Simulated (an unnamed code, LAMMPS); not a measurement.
# Glassy 72SiO2-17Al2O3-6BaO-6ZnO (mol %) (116 atoms): where an added charge goes, part 2 of 4

Aim: add and remove one electron in glassy 72SiO2-17Al2O3-6BaO-6ZnO (mol %) (116 atoms), with atoms held and relaxed, and read trapping energy and localisation.

unnamed code; Kohn-Sham DFT, PBE, PAW (set soft_2), plane waves.

The cell: 26 Si, 12 Al, 2 Ba, 2 Zn and 74 O. The quench rate of 50 K/ps is orders of magnitude faster than experiment. The starting topology of bonds comes from the classical model. The Brillouin zone is sampled at Γ only, in a cell whose shortest periodic width is 12 Å. No spin–orbit coupling is included.

So far. Step 2 (Single point at the start): The r.m.s. force at the start is 1.4 eV/Å. Step 3 (Relaxation): The relaxation converged after 12 steps, 10.2 eV below its start, with a largest force component of 0.036 eV/Å.

## 4. Single point at the relaxed geometry

The electronic structure is read at the final geometry, in a run of its own.

Contents of input.yaml:

```yaml
crystal:
  lattice:
    - [11.7816, 0.0, 0.0]
    - [0.0, 11.7816, 0.0]
    - [0.0, 0.0, 11.7816]
  atoms:
    - { symbol: Si, position: [0.35732, 0.03434, 0.72897] }
    - { symbol: Si, position: [0.47622, 0.7839, 0.9961] }
    - { symbol: Si, position: [0.01054, 0.86855, 0.9957] }
    - { symbol: Si, position: [0.87966, 0.03569, 0.83634] }
    - { symbol: Si, position: [0.764, 0.87307, 0.66232] }
    - { symbol: Si, position: [0.2621, 0.85163, 0.89254] }
    [... 104 atom lines left out ...]
    - { symbol: O, position: [0.6817, 0.14111, 0.63404] }
    - { symbol: O, position: [0.33824, 0.79779, 0.99752] }
    - { symbol: O, position: [0.13522, 0.87856, 0.93916] }
    - { symbol: O, position: [0.50864, 0.73263, 0.87347] }
    - { symbol: O, position: [0.63564, 0.80812, 0.67872] }
    - { symbol: O, position: [0.24353, 0.75974, 0.7894] }
kpoints:
  mp_grid: { grid: [1, 1, 1] }
hamiltonian:
  xc: pbe
scf:
  occupations: { method: fixed }
output:
  forces: true
  stress: true
  populations: true
  dos:
    method: { smearing: { sigma: 0.1 } }
    de: 0.1
    projected: { site_lists: { Al: [Al], Ba: [Ba], O: [O], Si: [Si], Zn: [Zn] } }
  eigenvalues: true
  write_density: true
  write_potential: true
  volumetric_format: npy
```

Command:

```sh
> dft run input.yaml --threads 4 --pin off --max-ram 8192MiB --backend cpu --events-out ev --progress --plain --runs-dir out
```

Numbers of over 12 decimals in the logs are rounded to 6 here.

The program printed:

```text
[...]
Crystal: 116 atoms, lattice volume = 1635.358 Å³
Basis set: ecut = 420 eV, 31919 PW (Γ), exchange–correlation on 160×160×160 points (8 copies of the dense FFT grid, shifted against one another)
Bands: 430, of which v1, the nominal top of the filled ones, is band 314 counted from 1 (313 counted from 0)
Symmetry: 1 space group operations
[...]
k-points: 1
[...]
SCF iter   1: F=—  HF=-83641.455118 eV  |F-HF|=—  |Δ(HF+E_count)|=         —  Δρ=1.99e-3  dr2=1.46e-1  ethr=1.77e-3  ⟨swp⟩=5.0  Hψ=1688  notcnv=0  defer=114
[...]
SCF iter  10: F=-83641.434292 eV  HF=-83641.434292 eV  |F-HF|=2.72e-8  |Δ(HF+E_count)|=   2.51e-8  Δρ=1.56e-6  dr2=4.08e-8  ethr=1.59e-11  ⟨swp⟩=25.0  Hψ=4475  notcnv=0
SCF 1 converged in 10 iterations: F = -83641.434292 eV  dr2 = 4.08e-8
[...]
WARN: The input density's exchange-correlation potential varies sharply where the density is thin. Do not read a vacuum level from v_tot or v_xc, or from such a field of the output density. On a cell that repeats whose density bears no net charge and no dipole along the vacuum's axis use v_es (v_loc + v_h of the components); [...]
SCF converged after 10 iterations
Free energy (F): -83641.434292 eV
[...]
Internal energy: -83641.434292 eV  (E = F + TS)
E sigma→0 (E₀):  -83641.434292 eV
Fermi energy:    2.971183 eV
[...]
--- Forces (eV/Å), atoms counted from 1 ---
  atom   1  Si     0.00495584     0.00730292     0.00699571
  atom   2  Si    -0.00196574     0.01026003    -0.00255093
  atom   3  Si     0.00838335     0.00506420     0.00834724
  atom   4  Si    -0.00510057     0.00127803     0.01025382
  atom   5  Si     0.00293511     0.01199123    -0.01021384
  atom   6  Si     0.00027667     0.00846129     0.00700139
  atom   7  Si     0.02285869     0.00155610    -0.00654170
  atom   8  Si     0.01757350     0.00153076    -0.01304788
  atom   9  Si    -0.01641432     0.02469277     0.00224226
  atom  10  Si     0.01842518    -0.00484262    -0.00132251
  atom  11  Si    -0.00992040     0.00796522     0.01775460
  atom  12  Si     0.03174289    -0.01886729     0.01008418
  atom  13  Si     0.01957161     0.01328475    -0.01723698
  atom  14  Si    -0.00304112    -0.00539001    -0.00148141
[...]
atom 115  O     -0.00136914    -0.00690818    -0.00151854
  atom 116  O      0.00341108     0.00005620    -0.01173602
  max |Σ_I F_I| component: 5.38e-5 eV/Å
--- Stress (GPa, compression-positive) ---
        0.210335      -1.164655       1.299635
       -1.164655      -0.728207      -0.034590
        1.299639      -0.034587      -0.065608
  P = ⅓ Tr σ = -0.1945 GPa (-1.945 kbar)
--- Band table (eV) ---
[...]
--- Löwdin populations: 116 sites ---
  site symbol       q [e]
     0     Si      2.2453
     1     Si      2.2407
     2     Si      2.2103
[...]
115      O      6.7894
  spilling = 0.012010 (of n_electrons = 628.000000)
```

Run time: 11 s. Hardware: 4 threads of AMD EPYC 9R45, shared host; peak memory 2.4 GiB; 40 s of CPU time.

The program notes that the exchange-correlation potential is rough where the density is thin.

The run gave:

```yaml
free_energy: -83641.4343 eV
free_energy_per_atom: -721.0468 eV/atom
scf_cycles: 10
pressure: -0.1945 GPa
r_m_s_force_component: 0.01127 eV/Å
longest_force: 0.0392 eV/Å
fermi_energy: 2.971 eV
spacing_of_highest_filled_and_lowest_empty_level: 3.904 eV
spilling_of_the_projection: 0.01201
```

Löwdin charges by element (they lack the spilled electrons, 0.065 e an atom on average):

```
element  coordination  atoms  mean charge (e)  spread  least    most
     Al           all     12             1.36   0.028   1.30    1.40
     Ba           all      2             1.90  0.0148   1.89    1.92
      O           all     74           -0.823  0.0488  -1.00  -0.755
     Si           all     26             1.74  0.0305   1.68    1.79
     Zn           all      2             1.51  0.0249   1.48    1.53
```

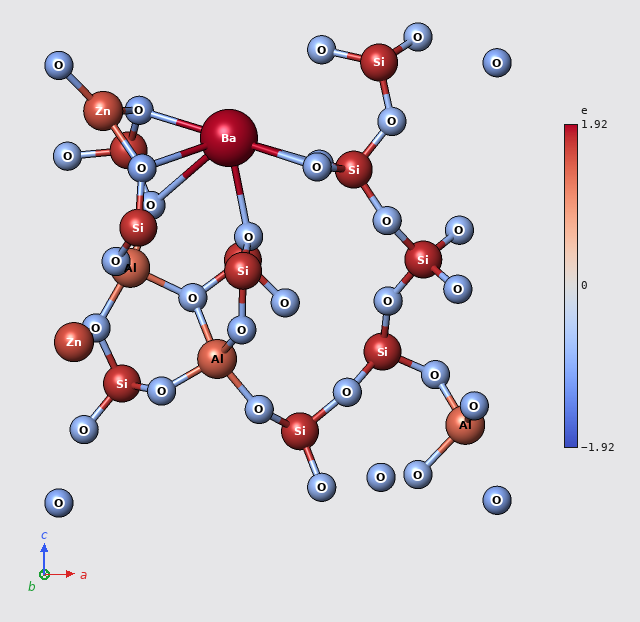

Atoms coloured by Löwdin charge. Drawn is a slice 4 Å thick, seen along the normal of the ac plane. Bonds to atoms that aren't drawn are left out.

Density of states as counts of states in windows of 1 eV (from the Fermi level), total and the larger projections:

```
from (eV)  to (eV)  total   O p  Si p   O s
      -18      -17   56.7   0.5   7.1  44.5
      -17      -16   18.3   0.2   2.1  14.6
      -16      -13    0.0   0.0   0.0   0.0
      -13      -12    0.1   0.0   0.0   0.0
      -12      -11   10.3   0.2   0.0   0.1
      -11      -10    1.5   0.1   0.0   0.0
      -10       -9    4.7   3.1   0.2   0.2
       -9       -8   14.0   9.3   0.6   0.6
       -8       -7   22.5  15.6   1.6   1.0
       -7       -6   29.8  21.8   3.4   0.7
       -6       -5   55.9  38.0   6.2   0.9
       -5       -4   55.4  38.0   4.2   1.3
       -4       -3   62.1  52.0   3.3   1.7
       -3       -2   79.8  72.2   2.3   1.3
       -2       -1   94.4  88.7   1.6   0.9
       -1        0   44.6  42.6   0.4   0.3
        0        1    0.8   0.8   0.0   0.0
        1        3    0.0   0.0   0.0   0.0
        3        4    1.9   0.1   0.0   0.4
        4        5    2.4   0.2   0.1   0.3
```

With fixed occupations the program's Fermi level is the highest filled level; weight inside the gap is the broadening of levels at its edges.

Between -26 and -18 eV lie 75 more states.

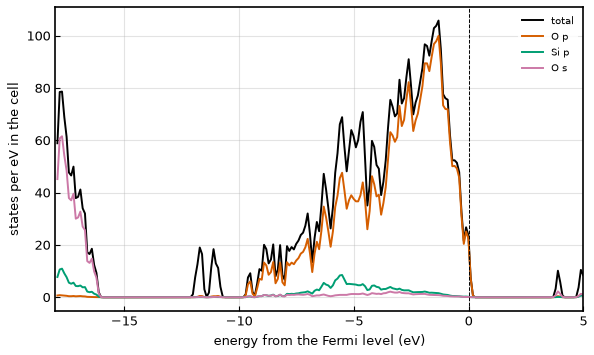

Total and projected density of states, with the broadening of the input.

The levels nearest the highest filled one (over half full), pooled over k-points and spins:

```
level less the highest filled one (eV)  occupation
                                -0.357           2
                                -0.341           2
                                -0.213           2
                                -0.114           2
                               -0.0595           2
                                     0           2
                                  3.90           0
                                  4.90           0
                                  5.11           0
                                  5.18           0
                                  5.30           0
                                  5.45           0
```

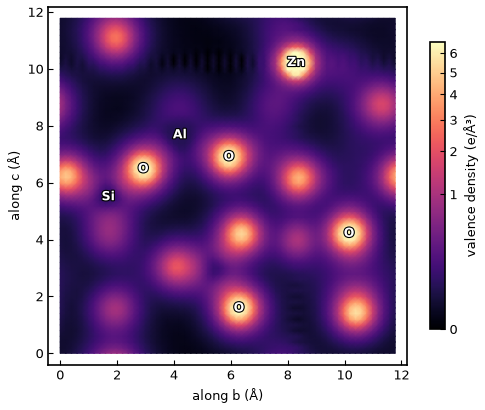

Valence density in the bc plane at fractional x = 0.089, with atoms of Si and Al and Zn and O within 0.2 Å of it. It is the smooth field of the valence electrons, not physical close to the nuclei. The map starts off the cell's origin, so that atoms lie inside it. The colour scale is stretched toward low values.

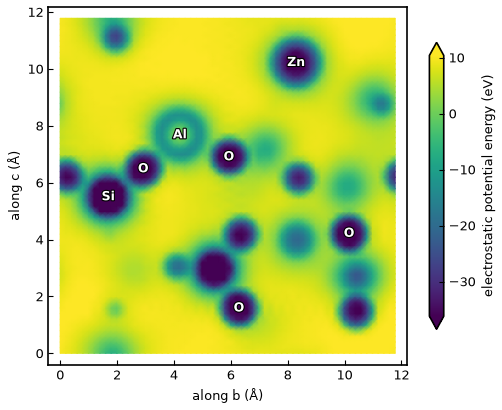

Electrostatic potential energy in the bc plane at fractional x = 0.089, with atoms of Si and Al and Zn and O within 0.2 Å of it. With pseudopotentials it is smooth inside the atoms' cores, unlike the true potential. The map starts off the cell's origin, so that atoms lie inside it.

The highest filled and lowest empty levels differ by 3.90 eV (at Γ alone); a semilocal functional tends to put such gaps too low. In a disordered cell it changes from sample to sample, and tail or defect levels can set it. Mean Löwdin charges: Al +1.36, Ba +1.90, O -0.82, Si +1.74, Zn +1.51 e (they miss 1.2 % of the electrons, so they add up to more than the cell's charge).

## 5. An extra electron, atoms held

The electron count changes by one with the atoms held: a vertical process, on a uniform background, with spin and a narrow Fermi–Dirac smearing. Its energy against the neutral cell hangs on the program's zero of potential.

Contents of input.yaml:

```yaml
crystal:
  lattice:
    - [11.7816, 0.0, 0.0]
    - [0.0, 11.7816, 0.0]
    - [0.0, 0.0, 11.7816]
  atoms:
    [... the 116 atom lines of step 4 ...]
total_charge: -1
kpoints:
  mp_grid: { grid: [1, 1, 1] }
hamiltonian:
  xc: pbe
scf:
  occupations: { method: fermi_dirac, width: 0.01 }
  lower_state_search: "off"
output:
  forces: true
  stress: true
  populations: true
  dos:
    method: { smearing: { sigma: 0.15 } }
    de: 0.1
    projected: { site_lists: { Al: [Al], Ba: [Ba], O: [O], Si: [Si], Zn: [Zn] } }
  eigenvalues: true
  write_density: true
  write_potential: true
  volumetric_format: npy
magnetization:
  spin_polarized: true
  initial_magnetization: 1
```

The program printed:

```text
[...]
Crystal: 116 atoms, lattice volume = 1635.358 Å³
Basis set: ecut = 420 eV, 31919 PW (Γ), exchange–correlation on 160×160×160 points (8 copies of the dense FFT grid, shifted against one another)
Bands: 431, of which v1, the nominal top of the filled ones, is band 315 counted from 1 (314 counted from 0)
Symmetry: 1 space group operations
[...]
k-points: 1
[...]
Starting moments: Σ|m| = 1 μB on 116 of 116 sites
[...]
SCF iter   1: F=—  HF=-83698.175505 eV  |F-HF|=—  |Δ(HF+E_count)|=         —  Δρ=5.49e-2 (↑5.45e-2 ↓5.49e-2)  dr2=2.12e2  dr2_m=6.60e-2  M=1.000 μB ∫|m|=1.030 μB  β_m=1.00  ethr=3.10e-3  ⟨swp⟩=10.0  Hψ=5212  notcnv=0  defer=146
[...]
spin=Collinear: Resta preconditioning applied to the charge; magnetization (m = ρ↑ − ρ↓) channel mixes plain (no charge-response kernel on spin).
SCF iter   2: F=—  HF=-83650.092994 eV  |F-HF|=—  |Δ(HF+E_count)|=         —  Δρ=2.63e-2 (↑2.62e-2 ↓2.63e-2)  dr2=5.87e1  dr2_m=9.66e-3  M=1.000 μB ∫|m|=1.040 μB  β_m=0.30  ethr=3.10e-3  ⟨swp⟩=3.0  Hψ=1637  notcnv=0  defer=220
[...]
SCF iter   8: F=—  HF=-83634.546551 eV  |F-HF|=—  |Δ(HF+E_count)|=   7.82e-3  Δρ=4.53e-4 (↑4.53e-4 ↓4.33e-4)  dr2=4.81e-3  dr2_m=1.89e-3  M=0.719 μB ∫|m|=0.757 μB  β_m=0.30  ethr=1.73e-6  ⟨swp⟩=3.0  Hψ=1212  notcnv=0  defer=220
[...]
spin-set hold released at iteration 8 (site moments contracting): the magnetisation degrees of freedom join the quasi-Newton model from the next iteration; the mixer history was flushed
SCF iter   9: F=—  HF=-83634.551186 eV  |F-HF|=—  |Δ(HF+E_count)|=   4.63e-3  Δρ=3.45e-4 (↑3.45e-4 ↓3.23e-4)  dr2=3.16e-3  dr2_m=1.10e-3  M=0.681 μB ∫|m|=0.718 μB  β_m=0.65  ethr=7.64e-7  ⟨swp⟩=3.0  Hψ=1206  notcnv=0  defer=220
SCF iter  10: F=—  HF=-83634.559718 eV  |F-HF|=—  |Δ(HF+E_count)|=   8.53e-3  Δρ=9.95e-5 (↑9.95e-5 ↓9.60e-5)  dr2=4.59e-4  dr2_m=9.32e-5  M=0.492 μB ∫|m|=0.522 μB  β_m=0.76  ethr=5.03e-7  ⟨swp⟩=4.0  Hψ=1772  notcnv=0  defer=220
[...]
SCF iter  19: F=-83634.561228 eV  HF=-83634.561228 eV  |F-HF|=4.45e-8  |Δ(HF+E_count)|=   3.21e-7  Δρ=8.87e-7 (↑8.87e-7 ↓8.73e-7)  dr2=5.05e-8  dr2_m=1.38e-9  M=0.002 μB ∫|m|=0.002 μB  β_m=0.81  ethr=1.59e-11  ⟨swp⟩=24.5  Hψ=8344  notcnv=0
SCF iter  20: F=-83634.561228 eV  HF=-83634.561228 eV  |F-HF|=4.13e-9  |Δ(HF+E_count)|=   7.95e-8  Δρ=5.95e-7 (↑5.76e-7 ↓5.95e-7)  dr2=1.87e-8  dr2_m=1.29e-10  M=0.001 μB ∫|m|=0.001 μB  ethr=8.02e-12  ⟨swp⟩=7.0  Hψ=5219  notcnv=0
WARN: the starting moments were not kept: the SCF closed with an absolute magnetisation of 7.0e-4 μB, where they sum to 1 μB in size (116 sites). That is at most 0.1 of that sum. Measured as dr2_m measures the in/out step, that magnetisation stands 2.5e-9 eV from none, [...]
SCF 1 converged in 20 iterations: F = -83634.561228 eV  dr2 = 1.87e-8
[...]
SCF converged after 20 iterations
Magnetization: 0.0007 μB (314.5003 up, 314.4997 down)
Absolute magnetization: 0.0007 μB (∫|ρ↑−ρ↓|, with the PAW one-centre terms)
[...]
Per-site moments (μB) at R_I (Å): [(2.7443214469713855e-7, 0.666376), (7.127853377626068e-7, 0.664899), (3.120659818764173e-7, 0.666677), (2.726720802962716e-7, 0.665582), (4.507057546185415e-7, 0.659956), [...]
Free energy (F): -83634.561228 eV
[...]
Internal energy: -83634.547365 eV  (E = F + TS)
E sigma→0 (E₀):  -83634.554296 eV
Entropy (-TS):   -0.013863 eV (-0.120 meV/atom)
Fermi energy:    6.893280 eV
[...]
Σ components = -83634.561228   (vs F -83634.561228, Δ=0.00e0)
--- Forces (eV/Å), atoms counted from 1 ---
  atom   1  Si     0.02079758     0.04471530    -0.00903167
  atom   2  Si     0.06378146    -0.07080905     0.06783898
  atom   3  Si    -0.03867487    -0.07016215     0.02269785
  atom   4  Si    -0.02178841     0.06415964     0.02523939
[...]
atom 116  O      0.02880669     0.13944437     0.01081231
  max |Σ_I F_I| component: 2.31e-5 eV/Å
--- Stress (GPa, compression-positive) ---
        0.471031      -1.116522       1.223561
       -1.116523      -0.395563      -0.026689
        1.223565      -0.026687       0.209390
  P = ⅓ Tr σ = 0.0950 GPa (0.950 kbar)
--- Band table (eV) ---
[...]
--- Löwdin populations: 116 sites ---
  site symbol       q [e]    m [muB]
     0     Si      2.2512     0.0000
     1     Si      2.2496     0.0000
     2     Si      2.2170     0.0000
[...]
115      O      6.7922     0.0000
  spilling = 0.012082 (of n_electrons = 629.000000)
```

Run time: 31 s. Hardware: 4 threads; peak memory 3.9 GiB.

The program notes that starting moments were not kept.

An extra electron, atoms held: the energy stands 6.87 eV above that of the reference. An odd electron should give 1 μB; this run ended with the carrier shared between both spins.

The levels nearest the highest filled one (over half full), pooled over k-points and spins:

```
level less the highest filled one (eV)  occupation
                                 -3.94           1
                                 -3.94           1
                                     0         0.5
                                     0         0.5
                                  1.03           0
                                  1.03           0
                                  1.23           0
                                  1.23           0
```

## 6. An extra electron, atoms relaxed

The atoms now respond to the charge; the energy gained comes from screening by the atoms, from trapping if the charge localises, and from any strain left in the reference.

input.yaml, the sections that differ from step 5:

```yaml
output:
  forces: true
relax:
  f_tol: 0.05
  max_steps: 90
# crystal, total_charge, kpoints, hamiltonian, scf, magnetization: as in step 5
```

The program printed:

```text
[...]
Crystal: 116 atoms, lattice volume = 1635.358 Å³
Basis set: ecut = 420 eV, 31919 PW (Γ), exchange–correlation on 160×160×160 points (8 copies of the dense FFT grid, shifted against one another)
Bands: 431, of which v1, the nominal top of the filled ones, is band 315 counted from 1 (314 counted from 0)
Symmetry: 1 space group operations
[...]
k-points: 1
[...]
Starting moments: Σ|m| = 1 μB on 116 of 116 sites
[...]
SCF iter   1: F=—  HF=-83698.175506 eV  |F-HF|=—  |Δ(HF+E_count)|=         —  Δρ=5.49e-2 (↑5.45e-2 ↓5.49e-2)  dr2=2.12e2  dr2_m=6.60e-2  M=1.000 μB ∫|m|=1.030 μB  β_m=1.00  ethr=3.10e-3  ⟨swp⟩=10.0  Hψ=5212  notcnv=0  defer=146
[...]
SCF iter  16: F=-83634.561221 eV  HF=-83634.561223 eV  |F-HF|=1.57e-6  |Δ(HF+E_count)|=   2.92e-5  Δρ=9.79e-6 (↑8.88e-6 ↓9.79e-6)  dr2=3.14e-6  dr2_m=3.73e-7  M=0.036 μB ∫|m|=0.038 μB  ethr=6.14e-10  ⟨swp⟩=1.0  Hψ=2630  notcnv=0
[...]
SCF 1 converged in 16 iterations: F = -83634.561221 eV  dr2 = 3.14e-6
[...]
relax step   1: F+E_penalty+E_count = -83634.56122134 eV  Δ(F+E_penalty+E_count) = +0.000e0 eV  max|allowed force component| = 2.189e-1 eV/Å  Δτ_max = 0.0000 Å  (16 SCF iters, dr2 threshold 6.25e-5 eV, accepted)
[...]
relax step   2: F+E_penalty+E_count = -83634.57231694 eV  Δ(F+E_penalty+E_count) = -1.110e-2 eV  max|allowed force component| = 1.891e-1 eV/Å  Δτ_max = 0.1070 Å  (12 SCF iters, dr2 threshold 2.99e-6 eV, accepted)
[...]
relax step   3: F+E_penalty+E_count = -83634.58821605 eV  Δ(F+E_penalty+E_count) = -1.590e-2 eV  max|allowed force component| = 8.248e-2 eV/Å  Δτ_max = 0.0312 Å  (14 SCF iters, accepted)
[...]
relax step   4: F+E_penalty+E_count = -83634.59502720 eV  Δ(F+E_penalty+E_count) = -6.811e-3 eV  max|allowed force component| = 4.603e-2 eV/Å  Δτ_max = 0.0160 Å  (7 SCF iters, accepted)
SCF converged after 7 iterations
Magnetization: 0.0003 μB (314.5002 up, 314.4998 down)
Absolute magnetization: 0.0003 μB (∫|ρ↑−ρ↓|, with the PAW one-centre terms)
[...]
Per-site moments (μB) at R_I (Å): [(1.1239576778740464e-7, 0.666279), (2.9385242404038214e-7, 0.664566), (1.323359519939547e-7, 0.666513), (1.1351925516889408e-7, 0.665555), (1.8174482009312648e-7, 0.660402), [...]
Free energy (F): -83634.595027 eV
[...]
Internal energy: -83634.581164 eV  (E = F + TS)
E sigma→0 (E₀):  -83634.588096 eV
Entropy (-TS):   -0.013863 eV (-0.120 meV/atom)
Fermi energy:    6.835774 eV
[...]
--- Forces (eV/Å), atoms counted from 1 ---
  atom   1  Si    -0.00278538    -0.00524100    -0.00908364
  atom   2  Si    -0.00956582    -0.01039868    -0.01381743
  atom   3  Si    -0.00508085    -0.01938345     0.00208288
  atom   4  Si    -0.00586732    -0.01362090    -0.00322126
  atom   5  Si    -0.00294549     0.00101883     0.00035678
  atom   6  Si    -0.00225888    -0.03687107    -0.00515356
  atom   7  Si     0.02036819    -0.00180589     0.00569600
  atom   8  Si     0.02902457    -0.00500493    -0.02076385
  atom   9  Si    -0.00706728    -0.00187905    -0.00156847
  atom  10  Si     0.00386838     0.01303690     0.00138047
  atom  11  Si     0.03351941     0.00465414    -0.02547556
  atom  12  Si     0.01066302    -0.01582344     0.04103291
  atom  13  Si     0.00215558    -0.02804494     0.00120770
  atom  14  Si    -0.00310111    -0.03628246     0.02404655
[...]
atom 115  O      0.00141753     0.00097375    -0.01123821
  atom 116  O     -0.02516689     0.02464951    -0.02359007
  max |Σ_I F_I| component: 2.73e-4 eV/Å
--- Relaxed structure (4 steps of the walk, 4 accepted, 0 SCFs on fresh bases) ---
  F+E_penalty+E_count = -83634.59502720 eV   max|allowed force component| = 4.603e-2 eV/Å
  atoms:
    - { symbol: Si, position: [0.357468, 0.034325, 0.729185] }
    - { symbol: Si, position: [0.475826, 0.783855, 0.996212] }
    - { symbol: Si, position: [0.010277, 0.868972, 0.995573] }
    - { symbol: Si, position: [0.879479, 0.035981, 0.836078] }
[...]
- { symbol: O, position: [0.243601, 0.761173, 0.788921] }
```

The job ended after 65 s (4 threads; peak memory 3.8 GiB; 4.2 min of CPU time).

The relaxation converged after 4 steps, 0.0338 eV below its start, with a largest force component of 0.046 eV/Å.

An extra electron, atoms relaxed: the energy stands 6.84 eV above that of the reference. An odd electron should give 1 μB; this run ended with the carrier shared between both spins.

[end of part 2 of 4]

[Logs are printed without paths, hosts, clocks, repeated set-up lines and the standing remarks that a program may print on its own settings, such as how far it seeks lower states.]

[Hosts, paths, dates, database ids (printed as entryN), source tags and the programs' standing remarks are cut or masked in the printed files.]
